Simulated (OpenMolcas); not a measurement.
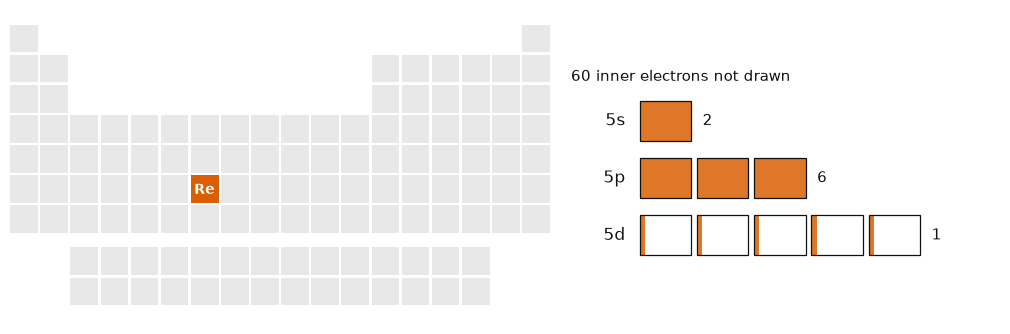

Figure 1. Left, the place of rhenium in the periodic table; right, the outer shells of the leading configuration of the lowest level: a box for each of the 2l + 1 orbitals, shaded by the share of the shell that is filled, with the electron count at the right.

## Multiconfigurational calculation, with input and output: Re⁶⁺ complex

- system: Re⁶⁺ with 6 ligands (CN; octahedron, 1.93 Å), with no charges around it.
- method: state-averaged SS-CASPT2, IPEA shift 0.25, imaginary shift 0.1 hartree, closed shells 5s 5p of the metal and the valence shells of the ligands correlated, active space 1 electron in the shell 5d, basis ANO-RCC-VTZP on the metal and ANO-RCC-VDZP on the ligands, DKH2 scalar Hamiltonian, spin-orbit coupling by RASSI with atomic mean-field integrals (OpenMolcas)

**Summary**

- outcome: converged
- energy of the lowest spin-free term: −17232.95757 hartree
- energy of the lowest spin-orbit level: −17232.96335 hartree
- CASPT2 correlation energy: −2.4105 hartree
- largest spread among components of a term: 4.3 cm⁻¹
- lowest reference weight: 0.496
- hardware: 1 thread of Arm Neoverse V2, 24 GiB of memory available, shared host
- wall time: 1.8 min
- peak memory: 0.65 GiB

**Remarks**

Caveats: covalent bonds, ligand orbitals missing from the active space; distances are set from ionic radii, not optimised.

**Input**
```
&GATEWAY
Coord
13

Re 0.0 0.0 0.0
C 1.930000 0.000000 0.000000
N 3.090000 0.000000 0.000000
C 0.000000 1.930000 0.000000
N 0.000000 3.090000 0.000000
C -1.930000 0.000000 0.000000
N -3.090000 0.000000 0.000000
C 0.000000 -1.930000 0.000000
N 0.000000 -3.090000 0.000000
C 0.000000 0.000000 1.930000
N 0.000000 0.000000 3.090000
C 0.000000 0.000000 -1.930000
N 0.000000 0.000000 -3.090000
Basis=Re.ANO-RCC-VTZP,C.ANO-RCC-VDZP,N.ANO-RCC-VDZP
Group=XYZ
NoMove
AngMom=0.0 0.0 0.0
AMFI
RICD
&SEWARD
&RASSCF
FileOrb=start.orb
Symmetry=1
Spin=2
nActEl=1 0 0
Inactive=36 40
Ras2=5 0
CIRoot=5 5 1
SDav=5
CIMx=300
Iter=150 100
PrWF=0.3
OrbListing=Nothing
MaxOrb=0
LevShft=1.0
>>> COPY $Project.JobIph JOB001
&RASSI
NrOfJobIphs=1 5
1 2 3 4 5
IphNames
JOB001
EJob
SpinOrbit
DIPRint=1.0
SOCoupling=1000.0
Subsets=2
Property=9
'ANGMOM' 1 'ANGMOM' 2 'ANGMOM' 3 'MLTPL  1' 1 'MLTPL  1' 2 'MLTPL  1' 3
'AMFI' 1 'AMFI' 2 'AMFI' 3
SOProperty=3
'ANGMOM' 1 'ANGMOM' 2 'ANGMOM' 3
>>> COPY JOB001 $Project.JobIph
&CASPT2
Multistate=5 1 2 3 4 5
NoMult
Frozen=20 22
IPEA=0.25
Imaginary=0.1
MaxIter=60
WThr=0.0 0.3 0.05
PrWF=0.5
NoMix
```

The file start.orb holds starting orbitals from an earlier step. A driver script formed the levels outside the program, from RASSI's spin-orbit matrix and the CASPT2 energies (for multi-state variants, the effective Hamiltonian), averaged over the components of each term or state. The log and the time are those of the CASPT2 step.

Command:
```bash
OMP_NUM_THREADS=1 MOLCAS_MEM=2457 MOLCAS_PROJECT=a pymolcas a.inp > a.log  # once for each step of the input, in one work folder
```

**Output (extracts)**
```
--- CASPT2 ---
Orbital specifications:
      -----------------------

      Symmetry species                           1   2
                                                ag  au
      Frozen orbitals                           20  22
      Inactive orbitals                         16  18
      Active orbitals                            5   0
      Secondary orbitals                        94  97
      Deleted orbitals                           0   0
      Number of basis functions                135 137
Type of calculation                        SS-CASPT2
      Fock operator                              state-specific
      IPEA shift                                 0.25
      Real shift                                 0.00
      Imaginary shift                            0.10
      The input orbitals will be transformed to quasi-canonical
Reference energy:      -17230.5470703404
      E2 (Non-variational):      -2.4049711393
      Shift correction:          -0.0055254310
      E2 (Variational):          -2.4104965703
      Total energy:          -17232.9575669107
      Residual norm:              0.0000001669
      Reference weight:           0.50490
      Contributions to the CASPT2 correlation energy
      Active & Virtual Only:          0.0000000065
      One Inactive Excited:          -0.1071838853
      Two Inactive Excited:          -2.2977872605
Reference energy:      -17230.5470703402
      E2 (Non-variational):      -2.4049704245
      Shift correction:          -0.0055254099
      E2 (Variational):          -2.4104958344
      Total energy:          -17232.9575661746
      Residual norm:              0.0000001669
      Reference weight:           0.50490
      Contributions to the CASPT2 correlation energy
      Active & Virtual Only:          0.0000000065
      One Inactive Excited:          -0.1071832614
      Two Inactive Excited:          -2.2977871696
::    CASPT2 Root  1     Total energy: -17232.95756691
::    CASPT2 Root  2     Total energy: -17232.95756617
::    CASPT2 Root  3     Total energy: -17232.95756418
::    CASPT2 Root  4     Total energy: -17232.62366897
::    CASPT2 Root  5     Total energy: -17232.62364956
```

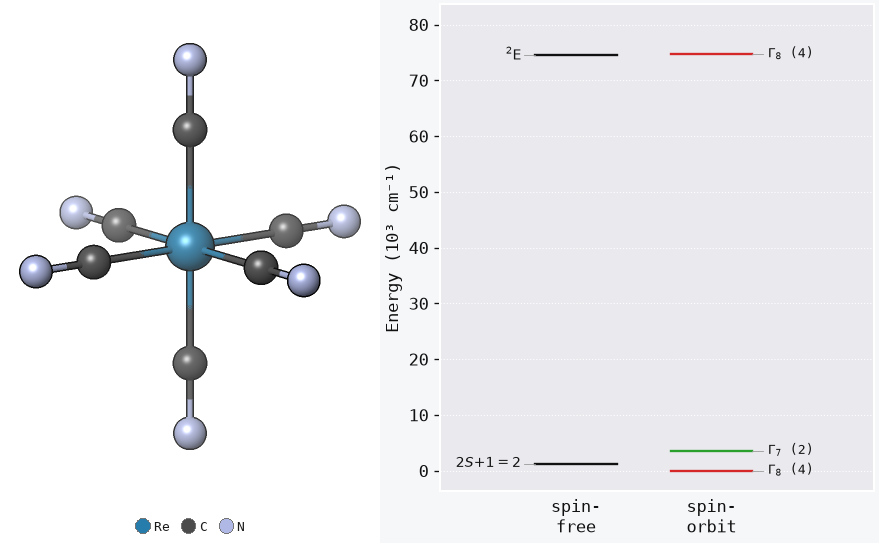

Figure 2. Re⁶⁺ (5d) with 6 ligands, CN⁻ (bound by C), at 1.93 Å (arrangement: octahedron, Oh), and its levels. Labels give the representation in O, Td, D4 or D3 as the site allows (double group for half-integer spin) where it could be assigned and, in brackets, the degeneracy; spin-free states, where drawn, share the zero of the spin-orbit levels. The ground level is Γ₈, 4-fold degenerate, 100 % from states of spin multiplicity 2. The next level lies at 3,550 cm⁻¹ (Γ₇).
